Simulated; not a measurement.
**CH₈OSi₃: density, localisation and related maps**

The calculation's input:

```
crystal:
  periodic: [false, false, false]
  atoms:
    - {symbol: Si, position_ang: [-2.352626, 0.011268, -0.054157]}
    - {symbol: Si, position_ang: [-0.173678, 0.244682, 0.771197]}
    - {symbol: C, position_ang: [1.109793, -0.991253, 0.128692]}
    - {symbol: Si, position_ang: [1.879682, 0.572016, -0.592576]}
    - {symbol: O, position_ang: [0.652623, 1.517401, 0.043809]}
    - {symbol: H, position_ang: [-3.171172, 1.220100, 0.230929]}
    - {symbol: H, position_ang: [-2.312981, -0.209467, -1.525677]}
    - {symbol: H, position_ang: [-3.001333, -1.166837, 0.585616]}
    - {symbol: H, position_ang: [-0.182724, 0.391659, 2.253927]}
    - {symbol: H, position_ang: [1.693239, -1.501825, 0.895097]}
    - {symbol: H, position_ang: [0.751133, -1.718042, -0.600275]}
    - {symbol: H, position_ang: [1.920281, 0.645671, -2.075510]}
    - {symbol: H, position_ang: [3.208264, 0.949929, -0.046072]}
basis:
  gaussian: {orbitals: def2-TZVPP}
hamiltonian: {xc: pbe0, dispersion: d4}
output: {orbitals: {seedname: orbitals}}
```

Command:

```sh
dft run in.yaml --threads 4 --pin off --events-out ev --progress --plain --max-ram 10444MiB
```

Geometry: PBE0-D4/def2-TZVP.

Method: RKS PBE0-D4/def2-TZVPP.

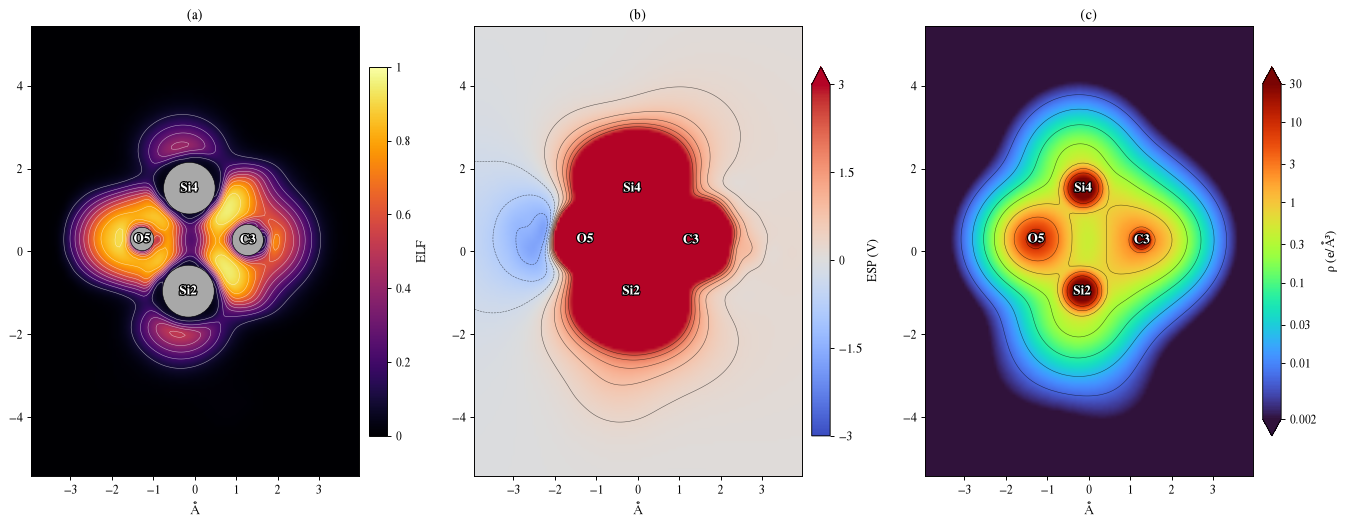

Figure 1. (a) ELF; (b) electrostatic potential; (c) total electron density on the plane of atoms C3, Si2 and Si4. Grey discs cover the atomic cores in the ELF map.

What does the map show?

Answer.
- The section cuts through Si, C and O sites.
- Si–O (1.67 Å): the density is about 1.1 e/Å³ at the midpoint; the ELF peaks at about 0.85 between the atoms: a shared but strongly polarised pair.
- C–Si (1.89 Å): ρ at the midpoint is about 0.93 e/Å³; the ELF peaks at about 0.95 between the atoms: a shared electron pair.
- Si–Si (2.49 Å): ρ is about 0.46 e/Å³ halfway; the ELF is about 0.25 at the midpoint.
- The ELF also peaks beside O5, away from the bonds: lone-pair regions.
- In this plane, outside the dense part of the molecule, the potential is most negative (−1.7 V) near O5.

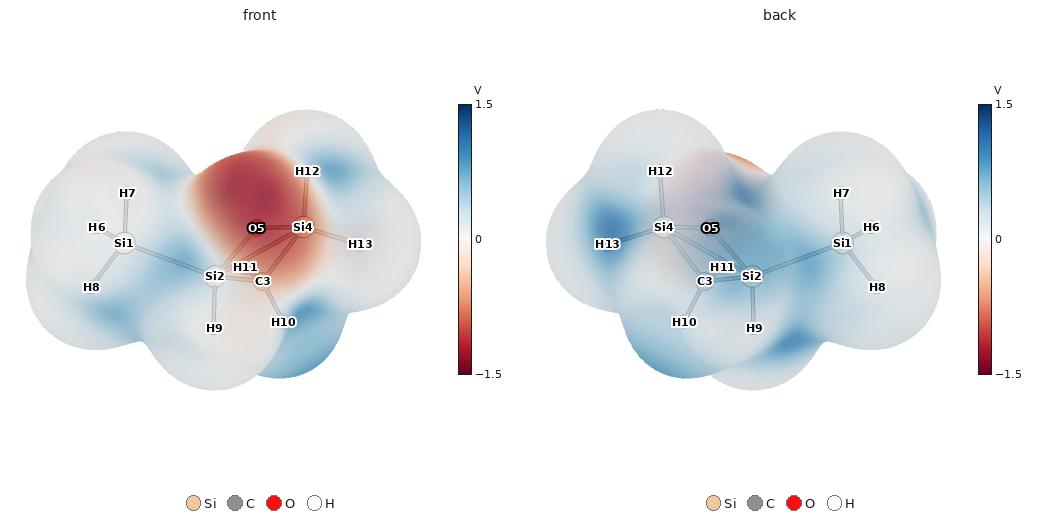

Figure 2. The electrostatic potential painted on the density surface at 0.001 e/bohr³, seen from the front and from behind; red is negative and blue positive.

Describe the electrostatic potential map.

Answer. The most negative region (about −1.2 V, or −28 kcal/mol for a unit charge) lies over O5, the most positive (about +0.9 V, or +21 kcal/mol for a unit charge) over Si2 and Si4. O5 is a likely acceptor of a hydrogen bond.

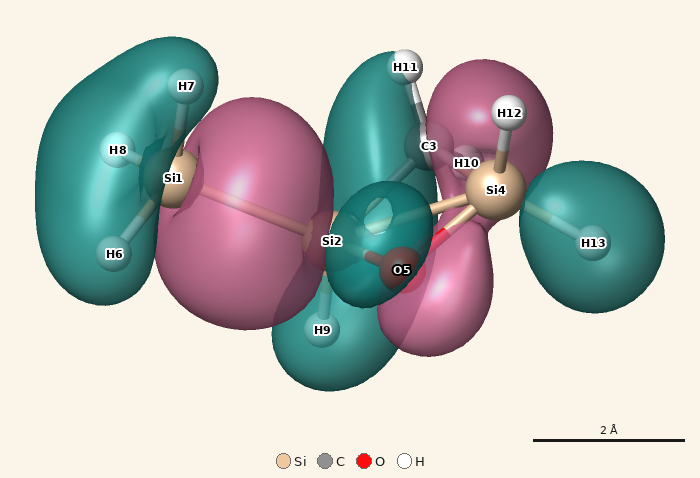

Figure 3. The HOMO at ±0.06 Å⁻³ᐟ² (teal and pink are the two phases), seen from one side.

Where does this orbital lie, and at what energy?

Answer. It lies mainly on Si1 (about 25 %), Si2 (about 25 %), C3 (about 15 %), O5 (about 10 %) and Si4 (about 5 %). Its energy is −7.73 eV.

Cost: the PBE0-D4/def2-TZVPP single point behind this (13 atoms in its input) took 4.8 s of wall time on 4 threads of Arm Neoverse V2. The host was shared with other jobs. The program was a development build.
